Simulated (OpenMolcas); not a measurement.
# A workflow on SiN2H5OF (SMILES N[Si](N)(O)F), part 2 of 3

OpenMolcas 26.06.

### Step 5. An energy scan at SC-NEVPT2(2,2)/ANO-R1 (sfX2C, RICD fitting, pt2 variant SC-NEVPT2) (run 4)

Contents of step4.inp:

```
>>> COPY $CurrDir/step2.RasOrb $Project.RasOrb
>>> ForEach K in (1, 2, 3, 4, 5, 6, 7, 8, 9)
&GATEWAY
COORD=$CurrDir/point$K.xyz
BASIS=ANO-R1
GROUP=NoSym
RICD
&SEWARD
&RASSCF
FILEORB=$Project.RasOrb
SPIN=1
NACTEL=2 0 0
INACTIVE=24
RAS2=2
ORBLISTING=Nothing
ORBAPPEAR=Compact
&CASPT2
SC-NEVPT2
FROZEN=9
>>> EndDo
```

Run with:

```bash
export MOLCAS_MEM=1860
pymolcas step4.inp > step4.log
```

Output:

```text
--- Start Module: gateway ---

                                              &GATEWAY

                       available to each process: 1.9 GB of memory, 1 thread

++    Symmetry information:
      ---------------------

                    Character Table for C1

                             E
                    a        1  x, y, xy, Rz, z, xz, Ry, yz, Rx, I
--

++    Basis set information:
      ----------------------

      Basis set label: N.ANO-R...3S2P1D.

      Electronic valence basis set:
      ------------------
      Associated Effective Charge   7.000000 au
      Associated Actual Charge      7.000000 au
      Nuclear Model: Finite nucleus - Gaussian distribution
        Gaussian exponent, Xi/bohr**(-2):  6.28656E+08

      Shell  nPrim  nBasis  Cartesian Spherical Contaminant
         s      13       3        X
         p       8       2        X
         d       4       1                 X

      Basis set label: SI.ANO-R...4S3P1D.

      Electronic valence basis set:
      ------------------
      Associated Effective Charge  14.000000 au
      Associated Actual Charge     14.000000 au
      Nuclear Model: Finite nucleus - Gaussian distribution
        Gaussian exponent, Xi/bohr**(-2):  4.34677E+08

      Shell  nPrim  nBasis  Cartesian Spherical Contaminant
         s      16       4        X
         p      11       3        X
         d       7       1                 X

      Basis set label: N.ANO-R...3S2P1D.

      Electronic valence basis set:
      ------------------
      Associated Effective Charge   7.000000 au
      Associated Actual Charge      7.000000 au
      Nuclear Model: Finite nucleus - Gaussian distribution
        Gaussian exponent, Xi/bohr**(-2):  6.28656E+08

      Shell  nPrim  nBasis  Cartesian Spherical Contaminant
         s      13       3        X
         p       8       2        X
         d       4       1                 X

      Basis set label: O.ANO-R...3S2P1D.

      Electronic valence basis set:
      ------------------
      Associated Effective Charge   8.000000 au
      Associated Actual Charge      8.000000 au
      Nuclear Model: Finite nucleus - Gaussian distribution
        Gaussian exponent, Xi/bohr**(-2):  5.86314E+08

      Shell  nPrim  nBasis  Cartesian Spherical Contaminant
         s      13       3        X
         p       8       2        X
         d       4       1                 X

      Basis set label: F.ANO-R...3S2P1D.

      Electronic valence basis set:
      ------------------
      Associated Effective Charge   9.000000 au
      Associated Actual Charge      9.000000 au
      Nuclear Model: Finite nucleus - Gaussian distribution
        Gaussian exponent, Xi/bohr**(-2):  5.35469E+08

      Shell  nPrim  nBasis  Cartesian Spherical Contaminant
         s      13       3        X
         p       8       2        X
         d       4       1                 X

      Basis set label: H.ANO-R...2S1P.

      Electronic valence basis set:
      ------------------
      Associated Effective Charge   1.000000 au
      Associated Actual Charge      1.000000 au
      Nuclear Model: Finite nucleus - Gaussian distribution
        Gaussian exponent, Xi/bohr**(-2):  2.12482E+09

      Shell  nPrim  nBasis  Cartesian Spherical Contaminant
         s       7       2        X
         p       4       1        X
--

++    Molecular structure info:
      -------------------------

                    ************************************************
                    **** Cartesian Coordinates / bohr, angstrom ****
                    ************************************************

     Center  Label                x              y              z                     x              y              z
        1      N1              -0.957855       2.868842       0.019544             -0.506875       1.518126       0.010342
        2      SI2             -0.052298      -0.139224      -0.497297             -0.027675      -0.073674      -0.263158
        3      N3              -1.095616      -1.969801       1.914183             -0.579775      -1.042374       1.012942
[... 6 lines of this table left out ...]
       10      H10              3.737359      -1.232430      -2.025329              1.977725      -0.652174      -1.071758

                    ***************************************
                    *    InterNuclear Distances / bohr    *
                    ***************************************

               1 N1            2 SI2           3 N3            4 O4            5 F5            6 H6
    1 N1       0.000000
    2 SI2      3.183649        0.000000
    3 N3       5.198183        3.202305        0.000000
    4 O4       4.941484        3.094073        5.440985        0.000000
[... 5 lines of this table left out ...]
   10 H10      6.561019        4.229832        6.278624        1.809630        5.046606        8.134408

               7 H7            8 H8            9 H9           10 H10
    7 H7       0.000000
    8 H8       8.614422        0.000000
    9 H9       7.492622        3.159698        0.000000
   10 H10      6.862257        6.938252        7.221364        0.000000

                    *******************************************
                    *    InterNuclear Distances / angstrom    *
                    *******************************************

[... 149 lines left out ...]
                                         RASSCF iterations: Energy and convergence statistics
[... 22 lines left out ...]
      conf/sym  11     Coeff  Weight
[... 24 lines left out ...]
      Final state energy(ies):
[... 87 lines left out ...]
      Spin density orbitals for root   1 are written to the SPDORB.1 file
[... 93 lines left out ...]
      Reference energy:        -576.1601889987
[... 16 lines left out ...]
      Total energy:            -576.9646343273
[... 323 lines left out ...]
      Convergence after 11 iterations
[... 16 lines left out ...]
      Natural orbitals and occupation numbers for root  1
[... 23 lines left out ...]
::    RASSCF root number  1 Total energy:   -576.17260818
[... 96 lines left out ...]
 ###    WARNING: User changed nr of frozen orbitals.                         ###
[... 84 lines left out ...]
      Total energy:            -576.9775623912
[... 15 lines left out ...]
      Reference weight:           0.81949
[... 328 lines left out ...]
      Note: transformation to natural orbitals
[... 12 lines left out ...]
      *                                                    Final results                                                     *
[... 20 lines left out ...]
      Von Neumann Entropy (Root   1) =  0.09112
[... 141 lines left out ...]
      Imaginary shift                            0.00
[... 40 lines left out ...]
      Reference weight:           0.81859
[... 27 lines left out ...]
::    SC-NEVPT2 Root  1     Total energy:   -576.97140968
[... 318 lines left out ...]
      printout of CI-coefficients larger than  0.05 for root  1
[... 12 lines left out ...]
++    Final optimization conditions:
[... 46 lines left out ...]
      Dipole Moment (debye):
[... 130 lines left out ...]
 Compute H0 matrices for state    1
[... 29 lines left out ...]
  FINAL SC-NEVPT2 RESULT:
[... 249 lines left out ...]
      Nuclear repulsion energy =  264.10548250
[... 90 lines left out ...]
      energy=    -576.099025
[... 15 lines left out ...]
      RASSCF energy for state  1                   -576.09902534
[... 96 lines left out ...]
      Natural orbitals for root   1 are written to the RASORB.1 file
[... 92 lines left out ...]
  FINAL PC-NEVPT2 RESULT:
[... 15 lines left out ...]
      Reference energy:        -576.0990253417
[... 315 lines left out ...]
                                         RASSCF iterations: Energy and convergence statistics
[... 22 lines left out ...]
      conf/sym  11     Coeff  Weight
[... 24 lines left out ...]
      Final state energy(ies):
[... 87 lines left out ...]
      Spin density orbitals for root   1 are written to the SPDORB.1 file
[... 93 lines left out ...]
      Reference energy:        -576.0523512196
[... 16 lines left out ...]
      Total energy:            -576.8503773985
[... 322 lines left out ...]
      Convergence after 16 iterations
[... 16 lines left out ...]
      Natural orbitals and occupation numbers for root  1
[... 23 lines left out ...]
::    RASSCF root number  1 Total energy:   -576.01492697
[... 95 lines left out ...]
 ###    WARNING: User changed nr of frozen orbitals.                         ###
[... 84 lines left out ...]
      Total energy:            -576.8066662152
[... 15 lines left out ...]
      Reference weight:           0.81954
[... 328 lines left out ...]
      Note: transformation to natural orbitals
[... 12 lines left out ...]
      *                                                    Final results                                                     *
[... 20 lines left out ...]
      Von Neumann Entropy (Root   1) =  0.91095
[... 140 lines left out ...]
      Imaginary shift                            0.00
[... 40 lines left out ...]
      Reference weight:           0.82206
[... 27 lines left out ...]
::    SC-NEVPT2 Root  1     Total energy:   -576.78002114
[... 317 lines left out ...]
      printout of CI-coefficients larger than  0.05 for root  1
[... 12 lines left out ...]
++    Final optimization conditions:
[... 46 lines left out ...]
      Dipole Moment (debye):
[... 11 lines left out ...]
      LoProp population analysis for root number:  1
      -----------------------------------------------

++    LoProp analysis:
      ----------------

++    Static properties:
      ------------------

      LoProp Charges per center

                   N1       SI2      N3       O4       F5       H6       H7       H8       H9       H10
      Nuclear      7.0000  14.0000   7.0000   8.0000   9.0000   1.0000   1.0000   1.0000   1.0000   1.0000
      Electronic  -7.6371 -12.6201  -7.9680  -8.8000  -9.4825  -1.0053  -0.6397  -0.6423  -0.6431  -0.5618

      Total       -0.6371   1.3799  -0.9680  -0.8000  -0.4825  -0.0053   0.3603   0.3577   0.3569   0.4382
--

      Natural Bond Order analysis for root number:  1

++    Natural Bond Order analysis
      ---------------------------
      Based on LoProp computed density
      -------------------------------------------------------------------------------------
      Atom A       Atom B       Bond Order
      -------------------------------------------------------------------------------------
      NBO located      0.998 non-bonded electrons on atom N1
      NBO located      0.992 non-bonded electrons on atom SI2
      NBO located      1.000 non-bonded electrons on atom SI2
      NBO located      0.998 non-bonded electrons on atom SI2
      NBO located      0.998 non-bonded electrons on atom SI2
      NBO located      0.998 non-bonded electrons on atom SI2
      NBO located      0.996 non-bonded electrons on atom N3
      NBO located      0.999 non-bonded electrons on atom O4
      NBO located      1.000 non-bonded electrons on atom F5
      The remaining   19.011 electrons are to be considered as diffuse
--

--

      Average orbitals are written to the RASORB file
      Natural orbitals for root   1 are written to the RASORB.1 file
      Spin density orbitals for root   1 are written to the SPDORB.1 file

--- Stop Module: rasscf /rc=_RC_ALL_IS_WELL_ ---
--- Module rasscf spent 6 seconds ---

--- Start Module: caspt2 ---

                                              &CASPT2

                       available to each process: 1.9 GB of memory, 1 thread

 ###############################################################################
 ###    WARNING: User changed nr of frozen orbitals.                         ###
 ###############################################################################

++    Wave function specifications:
      -----------------------------

      Number of closed shell electrons          30
      Number of electrons in active shells       2
      Max number of holes in RAS1 space          0
      Max number of electrons in RAS3 space      0
      Number of inactive orbitals               15
      Number of active orbitals                  2
      Number of secondary orbitals              73
      Spin quantum number                      0.0
      State symmetry                             1
      Number of CSFs                             3
      Number of CASSCF root(s) available         1
      NEVPT2 state passed to geometry opt.       1
      A file JOBMIX will be created
      This is a CASSCF or RASSCF reference function
--

++    Orbital specifications:
      -----------------------

      Symmetry species                           1
                                                 a
      Frozen orbitals                            9
      Inactive orbitals                         15
      Active orbitals                            2
      Secondary orbitals                        73
      Deleted orbitals                           0
      Number of basis functions                 99
--

++    NEVPT2 specifications:
      ----------------------

      Type of calculation                        SS-NEVPT2
      Internal contraction for energies          partially and strongly contracted
                                                 (PC-NEVPT2 and SC-NEVPT2)
      Denominator threshold for SC-NEVPT2        1.00E-09
      Fock operator                              state-specific
      0th-order Hamiltonian                      DYALL
      IPEA shift                                 0.00
      Real shift                                 0.00
      Imaginary shift                            0.00
      The input orbitals will be transformed to quasi-canonical
--

--------------------------------------------------------------------------------
 Estimated memory requirements:
  POLY3 :                   250070
  RHS:                      930640
  SIGMA :                   898240
  PRPCTL:                        0
 Available workspace:    232483428

++ NEVPT2 computation for group   1

********************************************************************************
 Multi-State initialization phase begins for group   1
--------------------------------------------------------------------------------
********************************************************************************
 Compute H0 matrices for state    1
--------------------------------------------------------------------------------
--------------------------------------------------------------------------------
 H0 matrices have been computed.

********************************************************************************
  NEVPT2 EQUATION SOLUTION
--------------------------------------------------------------------------------

  Total nr of NEVPT2 parameters:
   Before reduction:      813440
   After  reduction:      800157

 Variance of |WF0>:       3.3764287275
-----------------------------------------------------------------------------------------------------------------------------

  FINAL PC-NEVPT2 RESULT:

      Reference energy:        -575.9941549724
      E2 (Non-variational):      -0.7826319851
      E2 (Variational):          -0.7826319851
      Total energy:            -576.7767869575
      Residual norm:              0.0000000000
      Reference weight:           0.82297

      Contributions to the PC-NEVPT2 correlation energy
      Active & Virtual Only:         -0.0000791158
      One Inactive Excited:          -0.0467722971
      Two Inactive Excited:          -0.7357805723

  FINAL SC-NEVPT2 RESULT:

      Reference energy:        -575.9941549724
      E2 (Non-variational):      -0.7826183513
      E2 (Variational):          -0.7826183513
      Total energy:            -576.7767733237
      Residual norm:              0.0000000000
      Reference weight:           0.82299

      Contributions to the SC-NEVPT2 correlation energy
      Active & Virtual only:         -0.0000791341
      One Inactive Excited:          -0.0467588042
      Two Inactive Excited:          -0.7357804130

   (Skip denominator check etc. with SC-NEVPT2 wavefunction)

   (Skipping property calculation,
    use PROP keyword to activate)
--

  Total SC-NEVPT2 energies:
::    SC-NEVPT2 Root  1     Total energy:   -576.77677332

  A NEW JOBIPH FILE NAMED 'JOBMIX' IS PREPARED.
********************************************************************************
--- Stop Module: caspt2 /rc=_RC_ALL_IS_WELL_ ---
--- Module caspt2 spent 1 second ---

>>> END FOREACH

.##################.
.# Happy landing! #.
.##################.

    Timing: Wall=102.49 User=92.75 System=7.56
```

Wall time 1.7 min (1 thread of AMD EPYC 7R43 (Zen 3), shared host); peak memory 0.087 GiB.

The scan, from its lowest point:

| H6–N1 (Å) | energy (kJ/mol) |
| --- | --- |
| 0.904 | 33.8 |
| 1.004 | 0.0 |
| 1.105 | 16.0 |
| 1.255 | 83.6 |
| 1.456 | 199.5 |
| 1.707 | 333.7 |
| 2.008 | 448.8 |
| 2.410 | 518.5 |
| 3.013 | 527.0 |

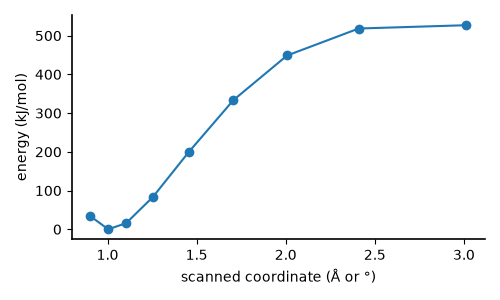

Energy along the scan.

[end of part 2 of 3]
